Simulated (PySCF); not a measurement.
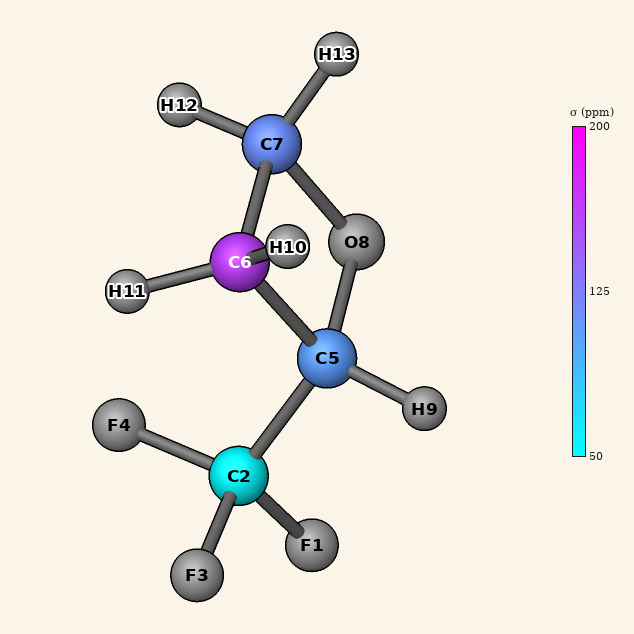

Atoms are coloured by their isotropic NMR shieldings (C only, the others grey). The computed structure is the end point of a GFN2-xTB optimisation. No frequency run is at hand to confirm it as a minimum. Properties computed with GIAO PBE0/pcSseg-1 NMR shielding, non-relativistic, gas phase (PySCF 2.14.0).

### Which C atom is the most shielded (lowest chemical shift)?

C6 (162.2 ppm).

### Which C atom is the least shielded (highest chemical shift)?

C2 (52.8 ppm).

### How wide is the range of C shifts?

109.4 ppm.

List the isotropic NMR shieldings of the C atoms.

```csv
atom,σ (ppm)
C2,52.8
C5,105.7
C6,162.2
C7,114.6
```

The PBE0/pcSseg-1 NMR shielding run behind this (13 atoms in its input) took 39 s (wall time) on one thread of Arm Neoverse N1, with a peak memory of 0.69 GiB. The host was shared, so the time is rough.
